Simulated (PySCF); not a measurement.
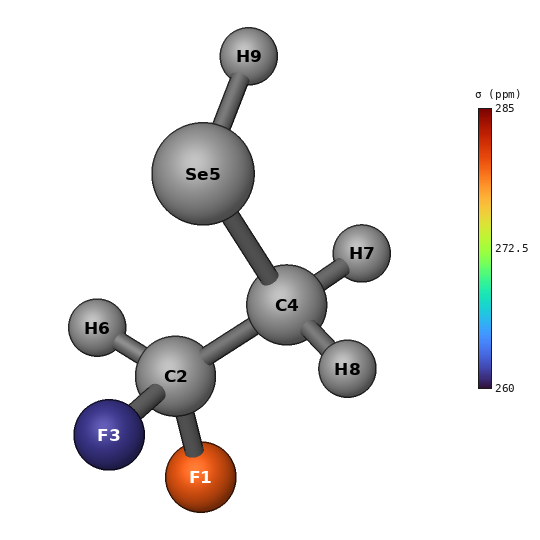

Atoms are coloured by their isotropic NMR shieldings (F only, the others grey). Geometry: a frame of a GFN2-xTB molecular-dynamics simulation, not a minimum. Properties computed with GIAO PBE0/pcSseg-1 NMR shielding, non-relativistic, gas phase (PySCF 2.14.0).

Give the isotropic NMR shieldings of the F atoms atom by atom.

| atom | σ (ppm) |
| --- | --- |
| F1 | 280.1 |
| F3 | 261.3 |

Run time: the PBE0/pcSseg-1 NMR shielding run behind this (9 atoms in its input) took 26 s (wall time) on one thread (processor not recorded).
